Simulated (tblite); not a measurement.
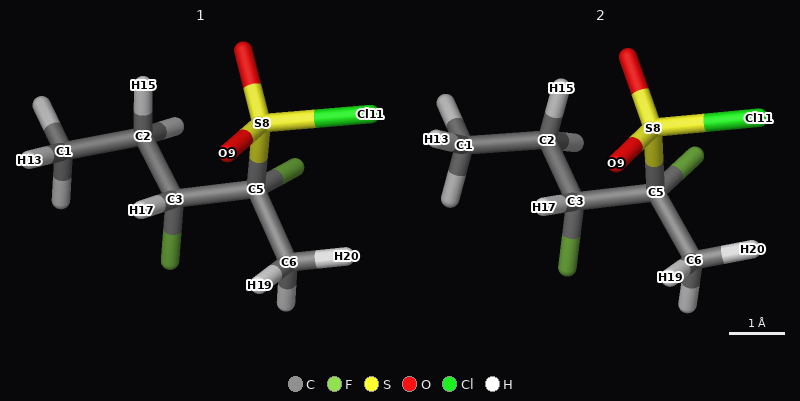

Two geometries of C5H9ClF2O2S, drawn at one scale. One is the start of a relaxation, the other its converged end. Style: stick. Shown at a tilt.

Method: GFN2-xTB geometry optimisation, gas phase in tblite. 

**Which of the two is the end point?**

Structure 2 is the relaxed one. An H atom moves most after the best rigid fit: 0.43 Å. By element the largest moves are H 0.43 Å, O 0.32 Å, F 0.23 Å, Cl 0.22 Å, S 0.18 Å, C 0.16 Å. Near-neighbour distances that change, for instance: C–S 1.801 → 1.853 Å, Cl–S 2.065 → 2.018 Å, C–C 1.539 → 1.503 Å, O–S 1.449 → 1.424 Å. Bond angles that change, for instance: F–C–S 112.0° → 103.9°, C–C–F 106.1° → 112.0°, C–C–C 110.4° → 115.8°. Over 98 geometry steps the energy falls by 29.7 kJ/mol. The run took 0.86 s on 1 thread of Arm Neoverse V2 (shared host).
